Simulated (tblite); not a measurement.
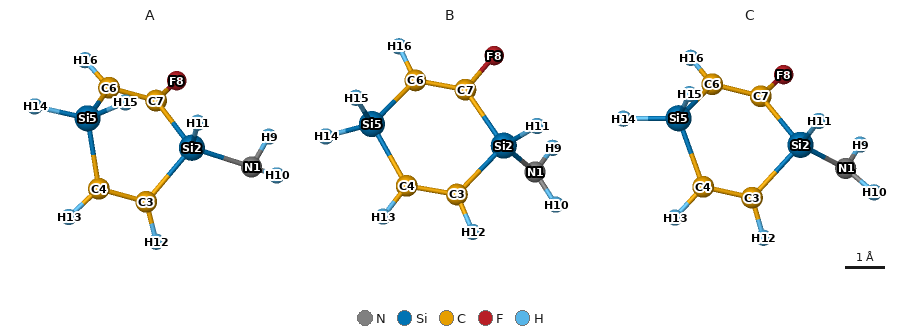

3 geometries from one relaxation of C4H8FNSi2, in shuffled order. The picture is a ball-and-stick view, seen from a free direction.

These are results of GFN2-xTB geometry optimisation, gas phase (tblite), not measurements. 

Order the frames from highest to lowest energy.

A, C, B. They are steps 0, 30, 81, at +0.640 eV, +0.095 eV relative to the last. After 81 geometry steps the energy has fallen by 0.640 eV. The largest move after the best rigid fit is that of H15, 1.81 Å. By element the largest moves are H 1.81 Å, F 1.20 Å, N 0.68 Å, C 0.66 Å, Si 0.59 Å. Among the contacts that change: Si2–Si5 2.969 → 3.483 Å, N1–H10 1.057 → 1.007 Å, N1–Si2 1.765 → 1.723 Å, N1–H9 1.043 → 1.008 Å. Bond angles that change, for instance: Si2–N1–H10 107.1° → 120.0°, Si2–C7–C6 115.4° → 127.4°, N1–Si2–C7 113.3° → 104.8°. Among other motions, torsion angles change about Si2–C3 by about 45°, Si2–C7 by about 45°, C4–Si5 by about 45°. Cost: 1.1 s on 1 thread of Arm Neoverse N1, with other jobs on the host.
